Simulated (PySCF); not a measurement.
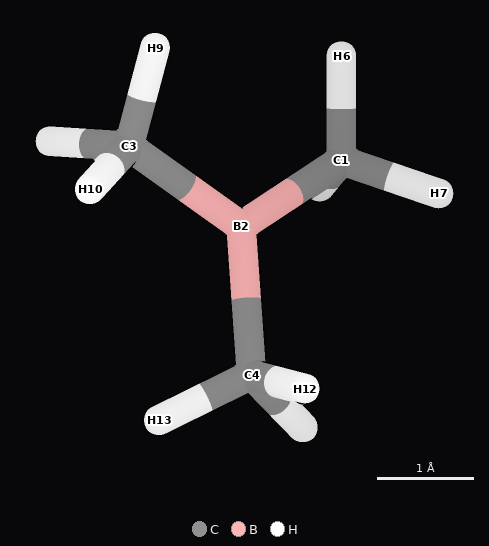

The structure as given in the input (stick view, seen at a tilt; atoms are numbered from 1 in the order of the input).

# Excited-state calculation of C3H9B

System: C3H9B (trimethylborane), SMILES CB(C)C.
Method: TDDFT KT2/def2-SVPD, vertical, gas phase, core orbitals frozen in the response (PySCF 2.14.0).

Some settings of this run were made unusual or wrong on purpose. The geometry comes from this level: GFN2-xTB.

### The input
```
{"job": {"kind": "uv", "xc": "KT2", "basis": "def2-SVPD", "nstates": 3, "ntriplets": 5, "tda": false, "scf": {"conv": 1e-15, "max_cycle": 58}}, "charge": 0, "multiplicity": 1}
C     -0.472886     1.506657    -0.049720
B      0.009087     0.004569    -0.020197
C      1.543495    -0.345350     0.081143
C     -1.059557    -1.156150    -0.056618
H     -0.889493     1.767540     0.923871
H      0.315224     2.225045    -0.261631
H     -1.276181     1.666365    -0.766841
H      1.830442    -0.319047     1.133600
H      2.187357     0.369465    -0.426564
H      1.788698    -1.341200    -0.281236
H     -2.046809    -0.854483     0.286418
H     -1.177732    -1.488227    -1.089298
H     -0.756032    -2.034698     0.509344
```

The first line tells a small driver script what to run in PySCF; the rest is the geometry in Å.

Launch command:
```bash
OMP_NUM_THREADS=1 python <driver script> task.json out
```

### Log
```
final grid: 93184 points
cycle   1  E = -146.9438485006  dE =  8.557e-03  |g| = 6.416e-01  |ddm| = 5.363e+00
cycle   2  E = -146.8216992611  dE =  1.221e-01  |g| = 9.047e-01  |ddm| = 2.054e+00
cycle   3  E = -147.0613878101  dE = -2.397e-01  |g| = 4.680e-02  |ddm| = 1.198e+00
cycle   4  E = -147.0619444760  dE = -5.567e-04  |g| = 2.391e-02  |ddm| = 1.223e-01
cycle   5  E = -147.0621189469  dE = -1.745e-04  |g| = 1.258e-03  |ddm| = 4.126e-02
cycle   6  E = -147.0621193917  dE = -4.448e-07  |g| = 3.393e-04  |ddm| = 3.071e-03
cycle   7  E = -147.0621194303  dE = -3.854e-08  |g| = 7.069e-05  |ddm| = 8.171e-04
cycle   8  E = -147.0621194317  dE = -1.443e-09  |g| = 2.326e-05  |ddm| = 1.650e-04
cycle   9  E = -147.0621194319  dE = -1.750e-10  |g| = 4.389e-06  |ddm| = 4.557e-05
cycle  10  E = -147.0621194319  dE = -4.263e-12  |g| = 1.873e-06  |ddm| = 8.695e-06
cycle  11  E = -147.0621194319  dE = -7.958e-13  |g| = 3.314e-07  |ddm| = 2.833e-06
cycle  12  E = -147.0621194319  dE =  0.000e+00  |g| = 5.958e-08  |ddm| = 5.981e-07
cycle  13  E = -147.0621194319  dE = -6.821e-13  |g| = 9.499e-09  |ddm| = 1.335e-07
cycle  14  E = -147.0621194319  dE =  9.095e-13  |g| = 9.766e-09  |ddm| = 8.752e-09
cycle  15  E = -147.0621194319  dE =  1.137e-13  |g| = 1.026e-08  |ddm| = 1.842e-08
cycle  16  E = -147.0621194319  dE = -1.137e-13  |g| = 7.592e-09  |ddm| = 1.312e-08
cycle  17  E = -147.0621194319  dE = -3.411e-13  |g| = 4.623e-09  |ddm| = 7.205e-09
cycle  18  E = -147.0621194319  dE =  6.821e-13  |g| = 3.500e-09  |ddm| = 6.418e-09
cycle  19  E = -147.0621194319  dE = -7.958e-13  |g| = 5.319e-09  |ddm| = 6.977e-09
cycle  20  E = -147.0621194319  dE =  0.000e+00  |g| = 5.197e-09  |ddm| = 7.233e-09
converged SCF energy = -147.0621194319

Static polarisability (au): isotropic 55.626, principal 46.200 60.179 60.499

Singlet excitations
state   eV       nm        f      main configurations
  1   6.0268    205.7   0.00028   H-1->L 0.88, H->L 0.12
  2   6.0447    205.1   0.00036   H->L 0.87, H-1->L 0.12
  3   7.0863    175.0   0.05663   H->L+1 1.00

Triplet excitations (Tamm-Dancoff, eV): 5.5685 5.5844 6.9616 6.9705 7.4247
```

### What the run reported

- outcome: converged
- total energy: −147.062119 hartree
- HOMO: −7.21 eV
- LUMO: −1.32 eV
- dipole moment: 0.06 D
- mean polarisability: 55.63 a.u.
- lowest singlet excitation: 6.03 eV
- hardware: 1 CPU thread, shared host
- wall time: 19 s
- peak memory: 0.6 GiB

### Diagnosis

Some settings of this run were drawn to be unusual or wrong. It converged; results that depend on the unusual settings are not reference values.

Hardware: one thread of Arm Neoverse V1. The machine was shared with other jobs.
